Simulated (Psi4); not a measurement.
## Run report: Si$_{2}$H$_{4}$SCl, single-point calculation

The run: single-point calculation of Si$_{2}$H$_{4}$SCl, multiplicity 2, SMILES [SiH2]S[SiH2]Cl. Method and program: HF/6-311+G**, UHF (Psi4 1.11).

The geometry comes from this level: PBE0-D4/def2-TZVP.

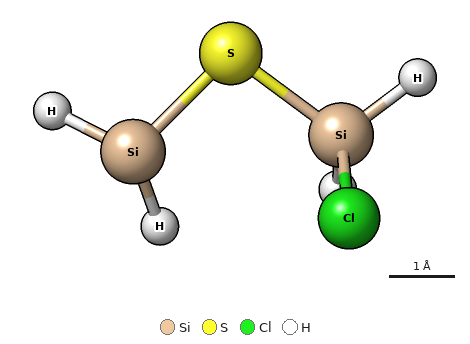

*The structure as given in the input (ball-and-stick view, seen on its broad side).*

Bond lengths as drawn: Cl–Si 2.05 Å, H–Si 1.48 to 1.49 Å and S–Si 2.12 to 2.14 Å.

### Input (clh4ssi2.dat)
```
memory 1.6 GB

molecule mol {
  0 2
  Si    -0.830000     1.647200     0.145600
  S      0.976900     0.723000     0.822600
  Si     0.614000    -1.237900     0.096600
  Cl    -1.107300    -2.038700     0.879200
  H     -1.242500     1.052400    -1.158400
  H     -0.531700     3.098400     0.001500
  H      0.452700    -1.236900    -1.373300
  H      1.760100    -2.064600     0.530300
  units angstrom
  symmetry c1
}

set {
  basis 6-311+G**
  reference uhf
  scf_type df
  guess core
}

energy('scf')
print_variables()
```

Hardware: 1 thread of Intel Xeon @ 2.50GHz (Skylake/Cascade Lake), 192 GiB of memory available, shared host.

Command:
```bash
psi4 -i clh4ssi2.dat -o clh4ssi2.out -n 1
```

### The program's output
```
Psi4 1.11 release

   => Loading Basis Set <=

    Name: 6-311+G**
    Role: ORBITAL
    Keyword: BASIS

         ---------------------------------------------------------
                                   SCF
                              UHF Reference
                        1 Threads,   1525 MiB Core
         ---------------------------------------------------------

  ==> Geometry <==

    Molecular point group: c1
    Full point group: C1

    Geometry (in Angstrom), charge = 0, multiplicity = 2:

       Center              X                  Y                   Z               Mass
    ------------   -----------------  -----------------  -----------------  -----------------
         SI          -0.726881093148     1.929791974049    -0.341339364905    27.976926534650
         S            1.080018906852     1.005591974049     0.335660635095    31.972071174400
         SI           0.717118906852    -0.955308025951    -0.390339364905    27.976926534650
         CL          -1.004181093148    -1.756108025951     0.392260635095    34.968852682000
         H           -1.139381093148     1.334991974049    -1.645339364905     1.007825032230
         H           -0.428581093148     3.380991974049    -0.485439364905     1.007825032230
         H            0.555818906852    -0.954308025951    -1.860239364905     1.007825032230
         H            1.863218906852    -1.782008025951     0.043360635095     1.007825032230

  Running in c1 symmetry.

  Rotational constants: A =      0.13733  B =      0.05344  C =      0.04252 [cm^-1]
  Rotational constants: A =   4117.17105  B =   1602.05921  C =   1274.83419 [MHz]
  Nuclear repulsion =  330.233277167584390

  Charge       = 0
  Multiplicity = 2
  Electrons    = 65
  Nalpha       = 33
  Nbeta        = 32

  ==> Algorithm <==

  SCF Algorithm Type is DF.
  DIIS enabled.
  MOM disabled.
  Fractional occupation disabled.
  Guess Type is CORE.
  Energy threshold   = 1.00e-06
  Density threshold  = 1.00e-06
  Integral threshold = 1.00e-12

  ==> Primary Basis <==

  Basis Set: 6-311+G**
    Blend: 6-311+G**
    Number of shells: 72
    Number of basis functions: 144
    Number of Cartesian functions: 148
    Spherical Harmonics?: true
    Max angular momentum: 2

   => Loading Basis Set <=

    Name: (6-311+G** AUX)
    Role: JKFIT
    Keyword: DF_BASIS_SCF

  ==> Integral Setup <==

  DFHelper Memory: AOs need 0.108 GiB; user supplied 1.118 GiB.
  SCF_SUBTYPE=INCORE selected. In-core MEM_DF algorithm will be used.
  Using in-core AOs.

  ==> MemDFJK: Density-Fitted J/K Matrices <==

    J tasked:                   Yes
    K tasked:                   Yes
    wK tasked:                   No
    Memory [MiB]:              1144
    Algorithm:                 Core
    Schwarz Cutoff:           1E-12
    Mask sparsity (%):       7.8897
    Fitting Condition:        1E-10

   => Auxiliary Basis Set <=

  Basis Set: (6-311+G** AUX)
    Blend: HEAVY-AUG-CC-PVTZ-JKFIT
    Number of shells: 208
    Number of basis functions: 704
    Number of Cartesian functions: 860
    Spherical Harmonics?: true
    Max angular momentum: 4

  Minimum eigenvalue in the overlap matrix is 7.4102986845E-04.
  Reciprocal condition number of the overlap matrix is 8.9098467937E-05.
    Using symmetric orthogonalization.

  ==> Pre-Iterations <==

  SCF Guess: Core (One-Electron) Hamiltonian.

   -------------------------------------------------------
    Irrep   Nso     Nmo     Nalpha   Nbeta   Ndocc  Nsocc
   -------------------------------------------------------
     A        144     144      33      32      32       1
   -------------------------------------------------------
    Total     144     144      33      32      32       1
   -------------------------------------------------------

  ==> Iterations <==

                           Total Energy        Delta E     RMS |[F,P]|

   @DF-UHF iter   1: -1269.27062641598195   -1.26927e+03   2.97748e-01 ADIIS
   @DF-UHF iter   2: -1165.10878885226657    1.04162e+02   8.99300e-02 DIIS/ADIIS
   @DF-UHF iter   3: -1418.46597557999803   -2.53357e+02   3.80837e-02 DIIS/ADIIS
   @DF-UHF iter   4: -1413.23413127868753    5.23184e+00   3.09790e-02 DIIS/ADIIS
   @DF-UHF iter   5: -1432.72749512102246   -1.94934e+01   1.12161e-02 DIIS/ADIIS
   @DF-UHF iter   6: -1435.81560693113988   -3.08811e+00   8.63772e-03 DIIS/ADIIS
   @DF-UHF iter   7: -1437.23095561603623   -1.41535e+00   1.90227e-03 DIIS/ADIIS
   @DF-UHF iter   8: -1437.29683370753628   -6.58781e-02   7.51003e-04 DIIS/ADIIS
   @DF-UHF iter   9: -1437.30817175367883   -1.13380e-02   2.37668e-04 DIIS/ADIIS
   @DF-UHF iter  10: -1437.31035335980641   -2.18161e-03   9.35006e-05 DIIS
   @DF-UHF iter  11: -1437.31082766601367   -4.74306e-04   4.82103e-05 DIIS
   @DF-UHF iter  12: -1437.31096908971313   -1.41424e-04   1.88248e-05 DIIS
   @DF-UHF iter  13: -1437.31099248770352   -2.33980e-05   5.79625e-06 DIIS
   @DF-UHF iter  14: -1437.31099440208982   -1.91439e-06   1.85044e-06 DIIS
   @DF-UHF iter  15: -1437.31099457756568   -1.75476e-07   7.07750e-07 DIIS
  Energy and wave function converged.

  ==> Post-Iterations <==

   @Spin Contamination Metric:   4.015412123E-03
   @S^2 Expected:                7.500000000E-01
   @S^2 Observed:                7.540154121E-01
   @S   Expected:                5.000000000E-01
   @S   Observed:                5.000000000E-01

    Orbital Energies [Eh]
    ---------------------

    Alpha Occupied:

       1A   -104.836976     2A    -91.957213     3A    -68.855917
       4A    -68.824516     5A    -10.564947     6A     -8.962834
       7A     -8.032984     8A     -8.030590     9A     -8.030484
      10A     -6.645315    11A     -6.644184    12A     -6.642850
      13A     -6.197699    14A     -6.170255    15A     -4.305316
      16A     -4.304535    17A     -4.303741    18A     -4.282695
      19A     -4.273977    20A     -4.273101    21A     -1.112389
      22A     -0.986635    23A     -0.739961    24A     -0.699854
      25A     -0.556688    26A     -0.549331    27A     -0.535033
      28A     -0.494404    29A     -0.479639    30A     -0.463802
      31A     -0.441697    32A     -0.420374    33A     -0.331056

    Alpha Virtual:

      34A      0.054708    35A      0.058561    36A      0.062914
      37A      0.067464    38A      0.083839    39A      0.087464
      40A      0.091225    41A      0.115307    42A      0.120084
      43A      0.128918    44A      0.132956    45A      0.137004
      46A      0.147585    47A      0.152169    48A      0.164990
      49A      0.168585    50A      0.175217    51A      0.180754
      52A      0.193951    53A      0.206349    54A      0.223209
      55A      0.243253    56A      0.275141    57A      0.326788
      58A      0.357460    59A      0.361429    60A      0.368295
      61A      0.376882    62A      0.385673    63A      0.445048
      64A      0.464132    65A      0.477400    66A      0.516516
      67A      0.527449    68A      0.529410    69A      0.553218
      70A      0.575607    71A      0.606224    72A      0.626979
      73A      0.646968    74A      0.668176    75A      0.693297
      76A      0.718487    77A      0.750240    78A      0.796384
      79A      0.849121    80A      0.874617    81A      0.918214
      82A      0.933715    83A      0.968868    84A      1.034583
      85A      1.044734    86A      1.093244    87A      1.113585
      88A      1.130279    89A      1.149491    90A      1.159322
      91A      1.185587    92A      1.188802    93A      1.240216
      94A      1.346742    95A      1.377755    96A      1.414626
      97A      1.436315    98A      1.462891    99A      1.474494
     100A      1.525542   101A      1.587730   102A      1.600300
     103A      1.640488   104A      1.655522   105A      1.702398
     106A      1.706084   107A      1.751876   108A      1.812806
     109A      1.852251   110A      1.876413   111A      2.020130
     112A      2.133843   113A      2.192485   114A      2.236980
     115A      2.251821   116A      2.389739   117A      2.404431
     118A      2.637679   119A      2.649877   120A      2.769514
     121A      2.917720   122A      2.930870   123A      2.963432
     124A      2.988735   125A      6.022473   126A      6.068306
     127A      8.433293   128A     10.400250   129A     12.164370
     130A     12.190027   131A     12.208921   132A     12.243310
     133A     12.258927   134A     12.314239   135A     18.411953
     136A     18.492787   137A     18.531816   138A     26.746236
     139A     26.778817   140A     27.093442   141A    143.805295
     142A    143.855385   143A    192.304155   144A    219.261441

    Beta Occupied:

       1A   -104.836950     2A    -91.956316     3A    -68.855927
       4A    -68.817860     5A    -10.564923     6A     -8.961909
       7A     -8.032913     8A     -8.030544     9A     -8.030458
      10A     -6.644005    11A     -6.643391    12A     -6.640464
      13A     -6.197712    14A     -6.160954    15A     -4.305336
      16A     -4.304560    17A     -4.303723    18A     -4.269847
      19A     -4.269090    20A     -4.259952    21A     -1.112099
      22A     -0.978494    23A     -0.726236    24A     -0.670521
      25A     -0.553974    26A     -0.546973    27A     -0.529601
      28A     -0.487630    29A     -0.470821    30A     -0.459080
      31A     -0.436889    32A     -0.395535

    Beta Virtual:

      33A      0.021857    34A      0.058708    35A      0.059656
      36A      0.064772    37A      0.068542    38A      0.087245
      39A      0.088622    40A      0.106659    41A      0.119662
      42A      0.121996    43A      0.132107    44A      0.136813
      45A      0.143455    46A      0.157449    47A      0.158480
      48A      0.170825    49A      0.172109    50A      0.181635
      51A      0.190825    52A      0.197795    53A      0.211532
      54A      0.229543    55A      0.246960    56A      0.280171
      57A      0.330827    58A      0.360150    59A      0.363139
      60A      0.373112    61A      0.385374    62A      0.415149
      63A      0.452174    64A      0.467937    65A      0.483691
      66A      0.523409    67A      0.528497    68A      0.541574
      69A      0.555766    70A      0.580610    71A      0.610226
      72A      0.633427    73A      0.656814    74A      0.687297
      75A      0.706014    76A      0.722520    77A      0.770535
      78A      0.818707    79A      0.859772    80A      0.898104
      81A      0.928179    82A      0.945884    83A      0.978798
      84A      1.039943    85A      1.050517    86A      1.096989
      87A      1.129378    88A      1.135819    89A      1.150311
      90A      1.159989    91A      1.186453    92A      1.189503
      93A      1.241556    94A      1.352838    95A      1.379696
      96A      1.427329    97A      1.458116    98A      1.470835
      99A      1.480795   100A      1.532570   101A      1.591824
     102A      1.608409   103A      1.641624   104A      1.658672
     105A      1.704321   106A      1.712987   107A      1.759597
     108A      1.813904   109A      1.858673   110A      1.877232
     111A      2.025445   112A      2.135992   113A      2.195458
     114A      2.241572   115A      2.252326   116A      2.395559
     117A      2.404509   118A      2.637750   119A      2.650100
     120A      2.769669   121A      2.922977   122A      2.935059
     123A      2.964033   124A      2.989995   125A      6.035226
     126A      6.068414   127A      8.434778   128A     10.400293
     129A     12.176841   130A     12.196573   131A     12.208978
     132A     12.245628   133A     12.259976   134A     12.316294
     135A     18.414448   136A     18.493450   137A     18.532656
     138A     26.746253   139A     26.778866   140A     27.093482
     141A    143.810515   142A    143.855450   143A    192.304694
     144A    219.261454

    Final Occupation by Irrep:
              A
    DOCC [    32 ]
    SOCC [     1 ]
    NA   [    33 ]
    NB   [    32 ]

  @DF-UHF Final Energy: -1437.31099457756568

   => Energetics <=

    Nuclear Repulsion Energy =            330.2332771675843901
    One-Electron Energy =               -2647.6830033402434310
    Two-Electron Energy =                 880.1387315950934180
    Total Energy =                      -1437.3109945775659071

  UHF NO Occupations:
  HONO-2 :   31  A 1.9996828
  HONO-1 :   32  A 1.9985480
  HONO-0 :   33  A 1.0000000
  LUNO+0 :   34  A 0.0014520
  LUNO+1 :   35  A 0.0003172
  LUNO+2 :   36  A 0.0001193
  LUNO+3 :   37  A 0.0000807

Computation Completed

Properties will be evaluated at   0.000000,   0.000000,   0.000000 [a0]

Properties computed using the SCF density matrix

 Multipole Moments:

 ------------------------------------------------------------------------------------
     Multipole            Electronic (a.u.)      Nuclear  (a.u.)        Total (a.u.)
 ------------------------------------------------------------------------------------

 L = 1.  Multiply by 2.5417464519 to convert [e a0] to [Debye]
 Dipole X            :         -1.7293308            1.7454057            0.0160749
 Dipole Y            :         -3.3490364            3.5112591            0.1622228
 Dipole Z            :          3.6004609           -4.0669906           -0.4665297
 Magnitude           :                                                    0.4941908

 ------------------------------------------------------------------------------------

	total time  =          5 seconds =       0.08 minutes

  Variable Map:
  ----------------------------------------------------------------------------
  "CURRENT ENERGY"           =>   -1437.310994577566
  "CURRENT REFERENCE ENERGY" =>   -1437.310994577566
  "DD SOLVATION ENERGY"      =>       0.000000000000
  "HF KINETIC ENERGY"        =>    1437.348914711890
  "HF POTENTIAL ENERGY"      =>   -2874.659909289456
  "HF TOTAL ENERGY"          =>   -1437.310994577566
  "HF VIRIAL RATIO"          =>       1.999973618003
  "NUCLEAR REPULSION ENERGY" =>     330.233277167584
  "ONE-ELECTRON ENERGY"      =>   -2647.683003340243
  "PCM POLARIZATION ENERGY"  =>       0.000000000000
  "PE ENERGY"                =>       0.000000000000
  "SCF ITERATION ENERGY"     =>   -1437.310994577566
  "SCF ITERATIONS"           =>      15.000000000000
  "SCF TOTAL ENERGY"         =>   -1437.310994577566
  "TWO-ELECTRON ENERGY"      =>     880.138731595093

  Array Variable Map:
  ----------------------------------------------------------------------------
  "CURRENT DIPOLE"           =>       0.016074910082 ... -0.466529673720 1 by 3
  "SCF DIPOLE"               =>       0.016074910082 ... -0.466529673720 1 by 3
  "SCF TOTAL ENERGIES"       =>   -1269.270626415982 ... -1437.310994577566 1 by 15

    Psi4 run time: 0:00:05.20
```

### Key numbers

```tsv
quantity	value
outcome	converged
total energy	−1437.310995 hartree
basis functions	144
⟨S²⟩	0.754
dipole moment	1.26 D
wall time	8.1 s
peak memory	0.31 GiB
```
